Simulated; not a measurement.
C$_{4}$H$_{6}$O$_{2}$: geometry relaxation

System: C$_{4}$H$_{6}$O$_{2}$.
Method: HF/6-31G*, RHF.

The geometry comes from this level: PBE0-D4/def2-TZVP. Figures and captions count atoms from 1; the log counts them from 0 in places.

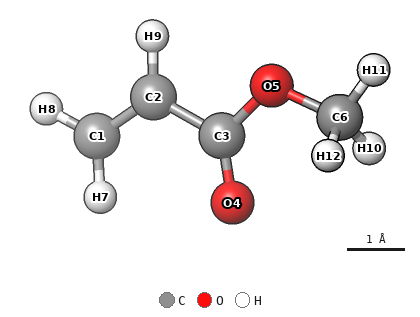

Fig. 1: The starting structure (ball-and-stick view, seen at a tilt; atoms are numbered from 1 in the order of the input).

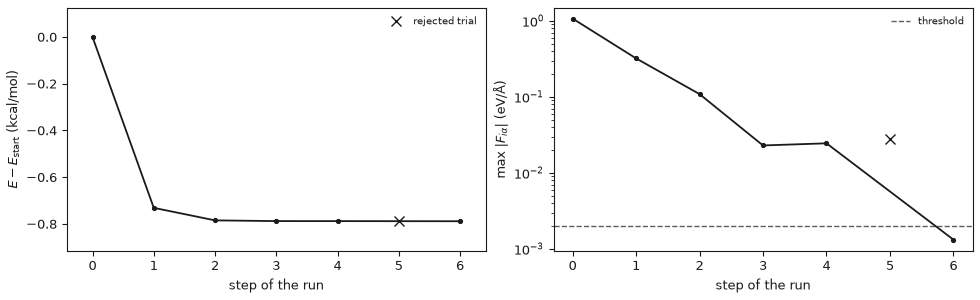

Fig. 2: Progress of the relaxation, step by step (the first geometry is step 0 here and step 1 in the log).

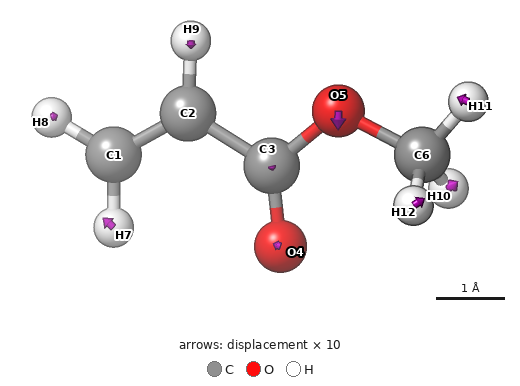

Fig. 3: The starting structure with the displacements as pink arrows, magnified 10 times (ball-and-stick view, seen at a tilt). The two geometries are laid on each other by the best rigid fit. O5 moves most after the best rigid fit: 0.030 Å. Largest moves by element: O 0.030 Å, H 0.022 Å, C 0.008 Å. Distances before and after: C3–O5 1.341 → 1.325 Å, C3–O4 1.203 → 1.191 Å, C6–H10 1.091 → 1.080 Å, C1–H7 1.084 → 1.074 Å. The energy falls by 0.79 kcal/mol in 6 geometry steps. Largest force component: 1.1 eV/Å at the start, 0.0013 eV/Å at the end. The line search rejected the trial step at point 5 (counted from 0) and went back. (Atoms are counted from 1 in the order of the input.)

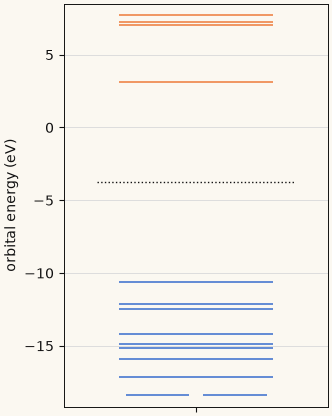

Fig. 4: Orbital energies near the frontier; the dotted line parts filled from empty levels, and levels within 0.02 eV of each other stand side by side. Highest filled −10.64 eV, lowest empty 3.16 eV, 13.80 eV apart.

These pictures come from the run below.

The input
```yaml
basis:
  gaussian:
    orbitals: "6-31G*"
crystal:
  periodic: [false, false, false]
  atoms:
    - {symbol: C, position_ang: [-2.188400, 1.173500, 0.033200]}
    - {symbol: C, position_ang: [-0.898000, 1.068600, 0.317400]}
    - {symbol: C, position_ang: [-0.132300, -0.126500, -0.095900]}
    - {symbol: O, position_ang: [-0.573100, -1.071600, -0.696400]}
    - {symbol: O, position_ang: [1.147600, -0.025700, 0.290700]}
    - {symbol: C, position_ang: [1.973000, -1.129800, -0.060300]}
    - {symbol: H, position_ang: [-2.692500, 0.379400, -0.506600]}
    - {symbol: H, position_ang: [-2.765600, 2.041400, 0.327700]}
    - {symbol: H, position_ang: [-0.356100, 1.838200, 0.854600]}
    - {symbol: H, position_ang: [1.998300, -1.261200, -1.143100]}
    - {symbol: H, position_ang: [2.964900, -0.893300, 0.318300]}
    - {symbol: H, position_ang: [1.599100, -2.048400, 0.394500]}
hamiltonian:
  xc: hf
relax:
  f_tol: 0.002
output: {orbitals: {seedname: orbitals}}
```

Launch command:
```bash
dft run in.yaml --threads 1 --pin off --max-ram 3480MiB --events-out events.jsonl --progress --plain --runs-dir runs
```

The program's output
```
The last accepted step is kept in runs//last_step.txt (removed where the run ends without a failure and the disk answers)
Functional definition: HF
  name "HF"
  exchange = exact_x
  correlation = 0
1136 factors; integrals over basis functions are off by at most 3.7e-4 eV
mean field evaluation 1: about -8286.7291 eV, gradient 4.2e1 eV
mean field evaluation 2: about -8286.8422 eV, gradient 4.2e1 eV
mean field evaluation 4: about -8290.6687 eV, gradient 5.1e0 eV
mean field evaluation 8: about -8290.7476 eV, gradient 4.3e-1 eV
mean field -8290.74914387 eV, -304.6794113656 hartree, gradient 1.2e-5 eV, S^2 0.000000; 0 other end points of the search recorded, 0 dependent functions left out
the calculation of the forces begins
reference -8290.74914387 eV, -304.6794113656 hartree; 23, 23 occupied and 79, 79 virtual orbitals, 1136 factors
relax step   1: F+E_penalty+E_count = -8290.74914387 eV  Δ(F+E_penalty+E_count) = +0.000e0 eV  max|allowed force component| = 1.075e0 eV/Å  Δτ_max = 0.0000 Å  (38 SCF iters, accepted)
these checks for a lower state are left out or cut short: starts, cluster_reference, orbital_swaps, neighbouring_geometries, increment
1136 factors; integrals over basis functions are off by at most 3.5e-4 eV
mean field evaluation 16: about -8290.7803 eV, gradient 4.6e-1 eV
mean field -8290.78084074 eV, -304.6805762041 hartree, gradient 2.2e-5 eV, S^2 0.000000; 0 other end points of the search recorded, 0 dependent functions left out
the calculation of the forces begins
reference -8290.78084074 eV, -304.6805762041 hartree; 23, 23 occupied and 79, 79 virtual orbitals, 1136 factors
relax step   2: F+E_penalty+E_count = -8290.78084074 eV  Δ(F+E_penalty+E_count) = -3.170e-2 eV  max|allowed force component| = 3.219e-1 eV/Å  Δτ_max = 0.0185 Å  (36 SCF iters, accepted)
these checks for a lower state are left out or cut short: starts, cluster_reference, orbital_swaps, neighbouring_geometries, increment
1136 factors; integrals over basis functions are off by at most 3.5e-4 eV
mean field -8290.78316713 eV, -304.6806616972 hartree, gradient 1.5e-5 eV, S^2 0.000000; 0 other end points of the search recorded, 0 dependent functions left out
the calculation of the forces begins
reference -8290.78316713 eV, -304.6806616972 hartree; 23, 23 occupied and 79, 79 virtual orbitals, 1136 factors
relax step   3: F+E_penalty+E_count = -8290.78316713 eV  Δ(F+E_penalty+E_count) = -2.326e-3 eV  max|allowed force component| = 1.090e-1 eV/Å  Δτ_max = 0.0089 Å  (29 SCF iters, accepted)
these checks for a lower state are left out or cut short: starts, cluster_reference, orbital_swaps, neighbouring_geometries, increment
1136 factors; integrals over basis functions are off by at most 3.5e-4 eV
mean field evaluation 32: about -8290.7833 eV, gradient 1.7e-5 eV
mean field -8290.78330331 eV, -304.6806667019 hartree, gradient 1.7e-5 eV, S^2 0.000000; 0 other end points of the search recorded, 0 dependent functions left out
the calculation of the forces begins
reference -8290.78330331 eV, -304.6806667019 hartree; 23, 23 occupied and 79, 79 virtual orbitals, 1136 factors
relax step   4: F+E_penalty+E_count = -8290.78330331 eV  Δ(F+E_penalty+E_count) = -1.362e-4 eV  max|allowed force component| = 2.300e-2 eV/Å  Δτ_max = 0.0030 Å  (28 SCF iters, accepted)
these checks for a lower state are left out or cut short: starts, cluster_reference, orbital_swaps, neighbouring_geometries, increment
1136 factors; integrals over basis functions are off by at most 3.5e-4 eV
mean field -8290.78330474 eV, -304.6806667543 hartree, gradient 5.5e-5 eV, S^2 0.000000; 0 other end points of the search recorded, 0 dependent functions left out
the calculation of the forces begins
reference -8290.78330474 eV, -304.6806667543 hartree; 23, 23 occupied and 79, 79 virtual orbitals, 1136 factors
relax step   5: F+E_penalty+E_count = -8290.78330474 eV  Δ(F+E_penalty+E_count) = -1.426e-6 eV  max|allowed force component| = 2.453e-2 eV/Å  Δτ_max = 0.0010 Å  (23 SCF iters, accepted)
these checks for a lower state are left out or cut short: starts, cluster_reference, orbital_swaps, neighbouring_geometries, increment
1136 factors; integrals over basis functions are off by at most 3.5e-4 eV
mean field -8290.78327748 eV, -304.6806657528 hartree, gradient 1.4e-5 eV, S^2 0.000000; 0 other end points of the search recorded, 0 dependent functions left out
the calculation of the forces begins
reference -8290.78327748 eV, -304.6806657528 hartree; 23, 23 occupied and 79, 79 virtual orbitals, 1136 factors
relax step   6: F+E_penalty+E_count = -8290.78327748 eV  Δ(F+E_penalty+E_count) = +2.725e-5 eV  max|allowed force component| = 2.832e-2 eV/Å  Δτ_max = 0.0040 Å  (29 SCF iters, rejected (line search))
these checks for a lower state are left out or cut short: starts, cluster_reference, orbital_swaps, neighbouring_geometries, increment
1136 factors; integrals over basis functions are off by at most 3.5e-4 eV
mean field -8290.78332887 eV, -304.6806676411 hartree, gradient 1.4e-5 eV, S^2 0.000000; 0 other end points of the search recorded, 0 dependent functions left out
the calculation of the forces begins
reference -8290.78332887 eV, -304.6806676411 hartree; 23, 23 occupied and 79, 79 virtual orbitals, 1136 factors
relax step   7: F+E_penalty+E_count = -8290.78332887 eV  Δ(F+E_penalty+E_count) = -2.413e-5 eV  max|allowed force component| = 1.324e-3 eV/Å  Δτ_max = 0.0014 Å  (28 SCF iters, accepted)
1136 factors; integrals over basis functions are off by at most 3.5e-4 eV
mean field -8290.78332887 eV, -304.6806676411 hartree, gradient 1.4e-5 eV, S^2 0.000000; 1 other end points of the search recorded, 0 dependent functions left out
the calculation of the forces begins
reference -8290.78332887 eV, -304.6806676411 hartree; 23, 23 occupied and 79, 79 virtual orbitals, 1136 factors
Total energy: -8290.78332887 eV, -304.6806676411 hartree
Atom 0 at    -2.186346     1.176002     0.035009 Å, force    -0.000198    -0.000232    -0.000950 eV/Å
Atom 1 at    -0.902221     1.068157     0.316198 Å, force     0.000088     0.000004    -0.000390 eV/Å
Atom 2 at    -0.134069    -0.133536    -0.099380 Å, force     0.000693     0.000188     0.001324 eV/Å
Atom 3 at    -0.581939    -1.063156    -0.693105 Å, force    -0.000480    -0.000245    -0.000568 eV/Å
Atom 4 at     1.133275    -0.047420     0.275771 Å, force    -0.000317     0.000663    -0.000593 eV/Å
Atom 5 at     1.976729    -1.133584    -0.061525 Å, force     0.000483     0.000397     0.000754 eV/Å
Atom 6 at    -2.700864     0.398546    -0.498679 Å, force    -0.000176     0.000191    -0.000006 eV/Å
Atom 7 at    -2.754892     2.039341     0.328693 Å, force     0.000101    -0.000202     0.000888 eV/Å
Atom 8 at    -0.361908     1.828713     0.847943 Å, force    -0.000097     0.000140    -0.000194 eV/Å
Atom 9 at     2.017310    -1.262927    -1.133426 Å, force     0.000048     0.000046     0.000611 eV/Å
Atom 10 at     2.952207    -0.879584     0.322725 Å, force    -0.000362    -0.000884    -0.000550 eV/Å
Atom 11 at     1.619619    -2.045952     0.393877 Å, force     0.000217    -0.000067    -0.000324 eV/Å
Dipole moment:     0.141248     0.259549     0.169640 e Å
```

Trajectory as extended XYZ (Å, eV, eV/Å), 7 frames, from step=1 to step=7
```
12
Properties=species:S:1:pos:R:3:forces:R:3 step=1 energy=-8290.74914
C    -2.1884    1.1735    0.0332    0.1201  -0.1025  -0.0205
C    -0.8980    1.0686    0.3174   -0.3893   0.4189   0.1125
C    -0.1323   -0.1265   -0.0959    0.2925  -0.8331  -0.3496
O    -0.5731   -1.0716   -0.6964    0.5194   1.0751   0.6875
O     1.1476   -0.0257    0.2907   -0.6372  -0.5523  -0.4510
C     1.9730   -1.1298   -0.0603    0.1488  -0.1353  -0.0298
H    -2.6925    0.3794   -0.5066    0.1189   0.3324   0.2015
H    -2.7656    2.0414    0.3277    0.1606  -0.2877  -0.1056
H    -0.3561    1.8382    0.8546   -0.1829  -0.2892  -0.1966
H     1.9983   -1.2612   -1.1431    0.0122   0.0909   0.3950
H     2.9649   -0.8933    0.3183   -0.3102  -0.0748  -0.1183
H     1.5991   -2.0484    0.3945    0.1471   0.3577  -0.1250
12
Properties=species:S:1:pos:R:3:forces:R:3 step=2 energy=-8290.78084
C    -2.1873    1.1750    0.0344    0.0441  -0.0528  -0.0169
C    -0.9019    1.0684    0.3162   -0.1022   0.1673   0.0601
C    -0.1341   -0.1291   -0.0975    0.3219  -0.0999   0.0309
O    -0.5754   -1.0619   -0.6918    0.0009   0.0698   0.0368
O     1.1391   -0.0393    0.2815   -0.2224  -0.1627  -0.1417
C     1.9752   -1.1332   -0.0615    0.0039   0.0181   0.0109
H    -2.6954    0.3918   -0.5011    0.0019   0.0760   0.0405
H    -2.7591    2.0380    0.3277    0.0256  -0.0527  -0.0203
H    -0.3617    1.8307    0.8490   -0.0372  -0.0504  -0.0353
H     2.0095   -1.2624   -1.1358    0.0024   0.0197   0.0832
H     2.9562   -0.8876    0.3192   -0.0695  -0.0079  -0.0220
H     1.6119   -2.0457    0.3939    0.0306   0.0756  -0.0262
12
Properties=species:S:1:pos:R:3:forces:R:3 step=3 energy=-8290.78317
C    -2.1862    1.1759    0.0349    0.0129  -0.0206  -0.0016
C    -0.9021    1.0686    0.3161   -0.0130   0.0157   0.0015
C    -0.1340   -0.1321   -0.0995    0.1090   0.0049   0.0373
O    -0.5787   -1.0626   -0.6932   -0.0397  -0.0176  -0.0214
O     1.1347   -0.0455    0.2770   -0.0568  -0.0164  -0.0252
C     1.9758   -1.1337   -0.0616   -0.0037   0.0282   0.0136
H    -2.6984    0.3968   -0.4982   -0.0151  -0.0005  -0.0074
H    -2.7559    2.0380    0.3285   -0.0073   0.0116   0.0035
H    -0.3621    1.8289    0.8478    0.0064   0.0081   0.0047
H     2.0149   -1.2626   -1.1332    0.0016  -0.0035  -0.0116
H     2.9520   -0.8819    0.3217    0.0083   0.0016   0.0031
H     1.6172   -2.0450    0.3940   -0.0027  -0.0114   0.0036
12
Properties=species:S:1:pos:R:3:forces:R:3 step=4 energy=-8290.78330
C    -2.1865    1.1757    0.0358    0.0092   0.0022  -0.0156
C    -0.9022    1.0684    0.3163   -0.0058  -0.0066   0.0030
C    -0.1342   -0.1334   -0.0990    0.0230   0.0060  -0.0040
O    -0.5810   -1.0631   -0.6931   -0.0162  -0.0056  -0.0028
O     1.1334   -0.0471    0.2759   -0.0042   0.0021   0.0029
C     1.9764   -1.1336   -0.0616   -0.0001   0.0066   0.0037
H    -2.6998    0.3989   -0.4998   -0.0061  -0.0053   0.0058
H    -2.7555    2.0388    0.3290   -0.0021   0.0032   0.0045
H    -0.3617    1.8288    0.8476    0.0009   0.0032   0.0051
H     2.0165   -1.2632   -1.1333    0.0000  -0.0013  -0.0059
H     2.9521   -0.8799    0.3221    0.0035   0.0010   0.0016
H     1.6194   -2.0456    0.3943   -0.0019  -0.0055   0.0017
12
Properties=species:S:1:pos:R:3:forces:R:3 step=5 energy=-8290.78331
C    -2.1867    1.1759    0.0358    0.0095   0.0012  -0.0152
C    -0.9024    1.0681    0.3161   -0.0049  -0.0077   0.0012
C    -0.1343   -0.1338   -0.0995    0.0245   0.0112   0.0020
O    -0.5811   -1.0635   -0.6935   -0.0164  -0.0078  -0.0050
O     1.1332   -0.0473    0.2757   -0.0053   0.0010   0.0013
C     1.9767   -1.1336   -0.0615   -0.0023   0.0097   0.0047
H    -2.7006    0.3995   -0.4997   -0.0054  -0.0060   0.0051
H    -2.7551    2.0392    0.3294   -0.0025   0.0036   0.0047
H    -0.3616    1.8284    0.8475    0.0013   0.0033   0.0052
H     2.0169   -1.2632   -1.1332   -0.0001  -0.0029  -0.0060
H     2.9522   -0.8795    0.3223    0.0032   0.0008   0.0015
H     1.6198   -2.0455    0.3946   -0.0016  -0.0064   0.0004
12
Properties=species:S:1:pos:R:3:forces:R:3 step=6 energy=-8290.78328 accepted=F
C    -2.1860    1.1765    0.0339   -0.0118  -0.0109   0.0283
C    -0.9019    1.0688    0.3154    0.0046  -0.0026  -0.0080
C    -0.1337   -0.1330   -0.1003   -0.0283  -0.0102  -0.0073
O    -0.5820   -1.0623   -0.6946    0.0064   0.0082   0.0045
O     1.1330   -0.0477    0.2754    0.0187   0.0085   0.0080
C     1.9767   -1.1337   -0.0612    0.0031  -0.0086  -0.0034
H    -2.7016    0.3974   -0.4964    0.0069   0.0083  -0.0110
H    -2.7553    2.0388    0.3297    0.0045   0.0015  -0.0078
H    -0.3616    1.8290    0.8477   -0.0016   0.0017  -0.0046
H     2.0181   -1.2632   -1.1330   -0.0004   0.0018   0.0014
H     2.9519   -0.8798    0.3238   -0.0015  -0.0002  -0.0005
H     1.6193   -2.0462    0.3938   -0.0004   0.0024   0.0004
12
Properties=species:S:1:pos:R:3:forces:R:3 step=7 energy=-8290.78333
C    -2.1863    1.1760    0.0350   -0.0002  -0.0002  -0.0009
C    -0.9022    1.0682    0.3162    0.0001   0.0000  -0.0004
C    -0.1341   -0.1335   -0.0994    0.0007   0.0002   0.0013
O    -0.5819   -1.0632   -0.6931   -0.0005  -0.0002  -0.0006
O     1.1333   -0.0474    0.2758   -0.0003   0.0007  -0.0006
C     1.9767   -1.1336   -0.0615    0.0005   0.0004   0.0008
H    -2.7009    0.3985   -0.4987   -0.0002   0.0002   0.0000
H    -2.7549    2.0393    0.3287    0.0001  -0.0002   0.0009
H    -0.3619    1.8287    0.8479   -0.0001   0.0001  -0.0002
H     2.0173   -1.2629   -1.1334    0.0000   0.0000   0.0006
H     2.9522   -0.8796    0.3227   -0.0004  -0.0009  -0.0006
H     1.6196   -2.0460    0.3939    0.0002  -0.0001  -0.0003
```

Key numbers

```tsv
quantity	value
outcome	converged
total energy	−304.680668 hartree
basis functions	102
largest force	0.002 eV/Å
SCF solution under orbital rotations	stable
HOMO	−10.64 eV
LUMO	3.16 eV
dipole moment	1.64 D
hardware	1 thread of Arm Neoverse V2, 24 GiB of memory available, shared host
wall time	16 s
peak memory	0.2 GiB
```
